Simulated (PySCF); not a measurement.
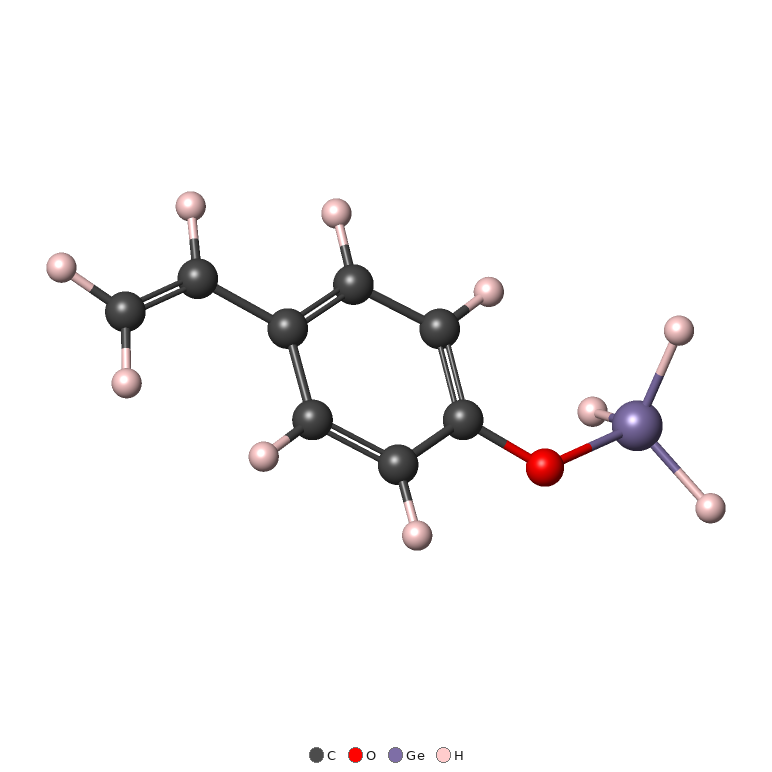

Source: calculation with PySCF.

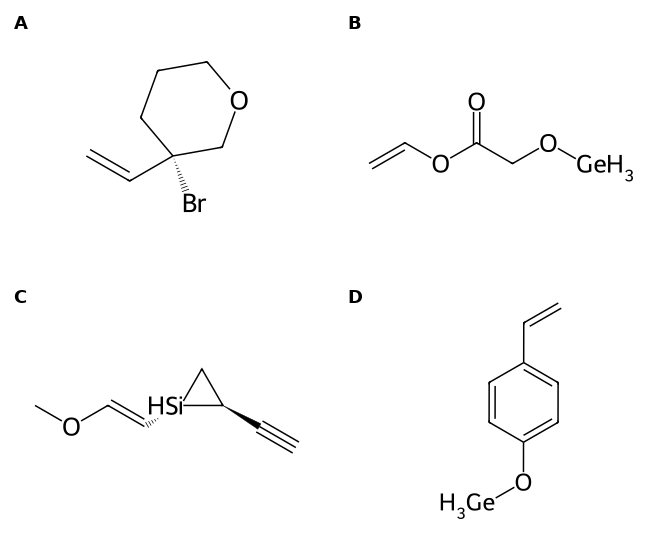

> The first picture shows one of the molecules drawn in the second. Which?

D, `C=Cc1ccc([O][GeH3])cc1`.

Time and hardware: 4 timed runs behind this (inputs of 16 to 20 atoms) took 5.2 to 11 min of wall time each, on one thread (processor not recorded).
